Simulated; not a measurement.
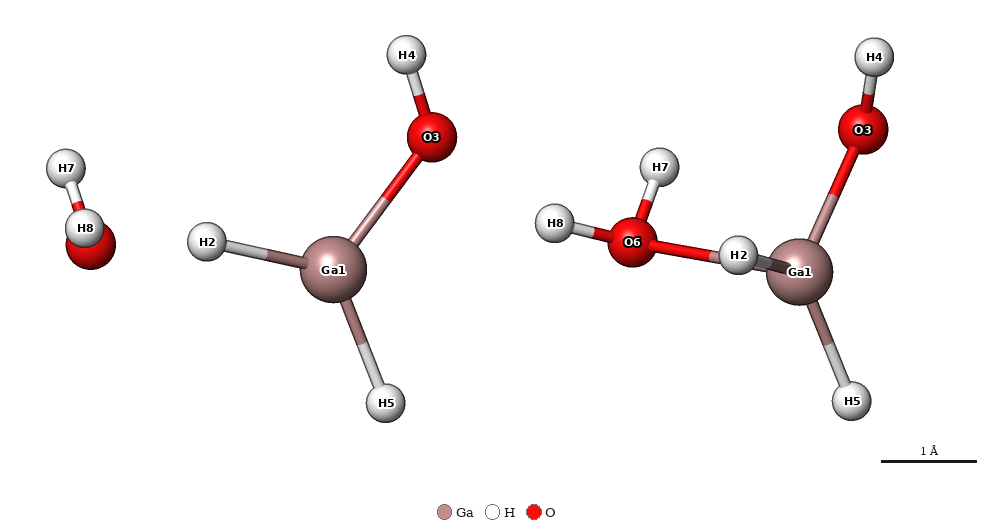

Two geometries of GaH$_{5}$O$_{2}$, drawn at one scale. One is the start of a relaxation, the other its converged end. Style: ball-and-stick. Shown at a tilt.

The calculation used RHF/def2-mTZVP. (no spin polarisation; force threshold 0.03 eV/Å; at most 50 steps)

### Which geometry has the lower energy?

The right one is the relaxed one. The run was meant to prepare an end point of a later path (reaction) calculation, from a guessed geometry; whether the relaxed structure still is that end point isn't judged here. After 13 accepted moves (14 points after the start) the energy has fallen by 48.7 kJ/mol. The largest force component goes from 1.4 to 0.024 eV/Å. The line search rejected the trial step at point 2 of the run, counted from 0. H7 moves most after the best rigid fit: 1.05 Å. Largest moves by element: H 1.05 Å, O 0.80 Å, Ga 0.32 Å. Some distances before and after: Ga1–O6 2.984 → 2.188 Å, Ga1–O3 1.779 → 1.817 Å, O6–H8 0.971 → 0.948 Å, Ga1–H2 1.575 → 1.585 Å. New bonds form, among them: Ga1–O6 (2.98 → 2.19 Å). Among other motions, groups turn about Ga1–O3 by about 25°.

Limits of the set-up: Hartree-Fock leaves out electron correlation.

A run of the calculation behind this (8 atoms in its input) took 57 s of wall time on one thread of Arm Neoverse N1, with a peak memory of 0.19 GiB. Launch command: `dft run input.yaml --threads 1 --pin off --max-ram 2048MiB --backend cpu --events-out ev --progress --plain --runs-dir out`. The host was shared, and the program was a development build.
